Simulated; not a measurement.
Geometry relaxation, with input and output: H$_{2}$O

System: H$_{2}$O.
Method: RKS r2SCAN0-D4/def2-SVP.

Figures and captions count atoms from 1; the log counts them from 0 in places.

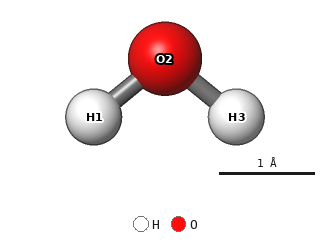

**Figure 1.** The input geometry (ball-and-stick view, seen at a tilt; atoms are numbered from 1 in the order of the input). Bond lengths as drawn: H–O 0.97 Å.

### The input
```yaml
crystal:
  periodic: [false, false, false]
  atoms:
    - { symbol: H, position_ang: [0.00721, 0.0, -0.004392] }
    - { symbol: O, position_ang: [-0.013053, 0.0, 0.970329] }
    - { symbol: H, position_ang: [0.935843, 0.0, 1.194063] }
basis:
  gaussian: { orbitals: def2-SVP }
hamiltonian:
  xc: { name: r2SCAN0 }
  dispersion: d4
output:
  forces: true
relax:
  f_tol: 0.003
  max_steps: 120
```

Machine: 1 thread of Arm Neoverse N1, 98 GiB of memory available, shared host.

Launched with:
```bash
dft run input.yaml --threads 1 --pin off --max-ram 2560MiB --backend cpu --events-out ev --progress --plain --runs-dir out
```

### The program's output
```
The last accepted step is kept in [file] (removed where the run ends without a failure and the disk answers)
Engine: dft, aarch64-unknown-linux-gnu
Functional definition: r2SCAN0
  parameter a = 0.25
  parameter k0 = 0.174
  parameter k1 = 0.065
  parameter a1 = 4.9479
  exchange = (1 - a)*r2scan_x(k0 = k0, k1 = k1, a1 = a1) + a*exact_x
  correlation = r2scan_c
252 factors; integrals over basis functions are off by at most 2.3e-4 eV
mean field evaluation 1: about -2073.4260 eV, gradient 4.2e1 eV
mean field evaluation 2: about -2072.0261 eV, gradient 5.1e1 eV
mean field evaluation 4: about -2076.4229 eV, gradient 1.3e-1 eV
mean field evaluation 8: about -2076.4237 eV, gradient 8.3e-4 eV
mean field -2076.42370870 eV, -76.3071638442 hartree, gradient 9.6e-6 eV, S^2 0.000000; 0 other end points of the search recorded, 0 dependent functions left out
the calculation of the forces begins
reference -2076.42371250 eV, -76.3071639839 hartree; 5, 5 occupied and 19, 19 virtual orbitals, 252 factors
relax step   1: F+E_penalty+E_count = -2076.42513384 eV  Δ(F+E_penalty+E_count) = +0.000e0 eV  max|allowed force component| = 9.366e-1 eV/Å  Δτ_max = 0.0000 Å  (20 SCF iters, accepted)
these checks for a lower state are left out or cut short: starts, cluster_reference, orbital_swaps, neighbouring_geometries, increment
252 factors; integrals over basis functions are off by at most 2.2e-4 eV
mean field evaluation 16: about -2076.4386 eV, gradient 1.3e-5 eV
mean field -2076.43855107 eV, -76.3077092912 hartree, gradient 1.9e-5 eV, S^2 0.000000; 0 other end points of the search recorded, 0 dependent functions left out
the calculation of the forces begins
reference -2076.43855482 eV, -76.3077094289 hartree; 5, 5 occupied and 19, 19 virtual orbitals, 252 factors
relax step   2: F+E_penalty+E_count = -2076.43996241 eV  Δ(F+E_penalty+E_count) = -1.483e-2 eV  max|allowed force component| = 2.893e-1 eV/Å  Δτ_max = 0.0092 Å  (19 SCF iters, accepted)
these checks for a lower state are left out or cut short: starts, cluster_reference, orbital_swaps, neighbouring_geometries, increment
252 factors; integrals over basis functions are off by at most 2.2e-4 eV
mean field -2076.43990057 eV, -76.3077588846 hartree, gradient 1.7e-5 eV, S^2 0.000000; 0 other end points of the search recorded, 0 dependent functions left out
the calculation of the forces begins
reference -2076.43990430 eV, -76.3077590216 hartree; 5, 5 occupied and 19, 19 virtual orbitals, 252 factors
relax step   3: F+E_penalty+E_count = -2076.44130644 eV  Δ(F+E_penalty+E_count) = -1.344e-3 eV  max|allowed force component| = 4.330e-2 eV/Å  Δτ_max = 0.0043 Å  (21 SCF iters, accepted)
these checks for a lower state are left out or cut short: starts, cluster_reference, orbital_swaps, neighbouring_geometries, increment
252 factors; integrals over basis functions are off by at most 2.2e-4 eV
mean field -2076.44006778 eV, -76.3077650292 hartree, gradient 2.8e-6 eV, S^2 0.000000; 0 other end points of the search recorded, 0 dependent functions left out
the calculation of the forces begins
reference -2076.44007151 eV, -76.3077651663 hartree; 5, 5 occupied and 19, 19 virtual orbitals, 252 factors
relax step   4: F+E_penalty+E_count = -2076.44147275 eV  Δ(F+E_penalty+E_count) = -1.663e-4 eV  max|allowed force component| = 1.386e-3 eV/Å  Δτ_max = 0.0027 Å  (19 SCF iters, accepted)
252 factors; integrals over basis functions are off by at most 2.2e-4 eV
mean field evaluation 32: about -2076.4394 eV, gradient 1.7e-2 eV
```

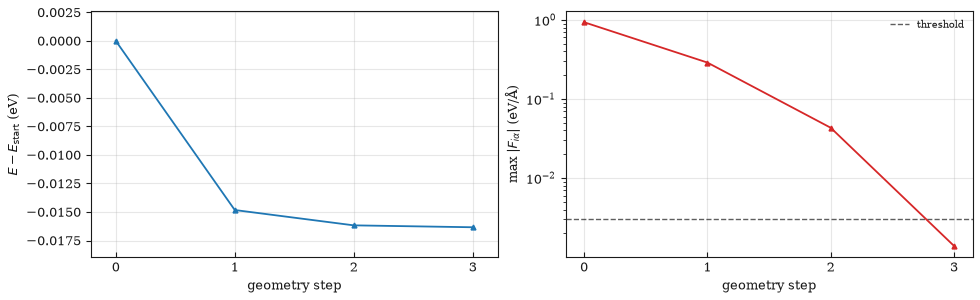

**Figure 2.** Progress of the relaxation, step by step (the first geometry is step 0 here and step 1 in the log). O2 moves most after the best rigid fit: 0.014 Å. Largest moves by element: O 0.014 Å, H 0.009 Å. Among the contacts that change: H1–O2 0.975 → 0.957 Å. The energy falls by 0.016 eV in 3 geometry steps. The largest force component goes from 0.94 to 0.0014 eV/Å. (Atoms are counted from 1 in the order of the input.)

```
mean field -2076.44006778 eV, -76.3077650292 hartree, gradient 2.8e-6 eV, S^2 0.000000; 1 other end points of the search recorded, 0 dependent functions left out
the calculation of the forces begins
reference -2076.44007151 eV, -76.3077651663 hartree; 5, 5 occupied and 19, 19 virtual orbitals, 252 factors
Total energy: -2076.44147648 eV, -76.3078167980 hartree
Atom 0 at     0.005738     0.000000     0.004738 Å, force    -0.000905     0.000000     0.000266 eV/Å
Atom 1 at    -0.002379    -0.000000     0.962051 Å, force     0.001386    -0.000000    -0.001076 eV/Å
Atom 2 at     0.926641     0.000000     1.193211 Å, force    -0.000481     0.000000     0.000811 eV/Å
Dipole moment:     0.339971     0.000000    -0.263431 e Å
```

### Trajectory as extended XYZ (Å, eV, eV/Å), 4 frames, from step=1 to step=4
```
3
Properties=species:S:1:pos:R:3:forces:R:3 step=1 energy=-2076.42513
H     0.0072    0.0000   -0.0044   -0.0757   0.0000   0.8703
O    -0.0131    0.0000    0.9703    0.9366   0.0000  -0.7265
H     0.9358    0.0000    1.1941   -0.8609   0.0000  -0.1438
3
Properties=species:S:1:pos:R:3:forces:R:3 step=2 energy=-2076.43996
H     0.0095    0.0000    0.0045   -0.0760   0.0000   0.2009
O    -0.0074    0.0000    0.9659    0.2893   0.0000  -0.2244
H     0.9278    0.0000    1.1896   -0.2133   0.0000   0.0235
3
Properties=species:S:1:pos:R:3:forces:R:3 step=3 energy=-2076.44131
H     0.0081    0.0000    0.0061   -0.0402   0.0000  -0.0175
O    -0.0040    0.0000    0.9633    0.0334   0.0000  -0.0258
H     0.9259    0.0000    1.1906    0.0069   0.0000   0.0433
3
Properties=species:S:1:pos:R:3:forces:R:3 step=4 energy=-2076.44147
H     0.0057    0.0000    0.0047   -0.0009   0.0000   0.0003
O    -0.0024    0.0000    0.9621    0.0014   0.0000  -0.0011
H     0.9266    0.0000    1.1932   -0.0005   0.0000   0.0008
```

### Summary

- outcome: converged
- total energy: −2076.4415 eV
- mean-field energy: −2076.4401 eV
- largest force (length of the vector) at the end: 0.002 eV/Å
- wall time: 3.4 s
- peak memory: 0.083 GiB
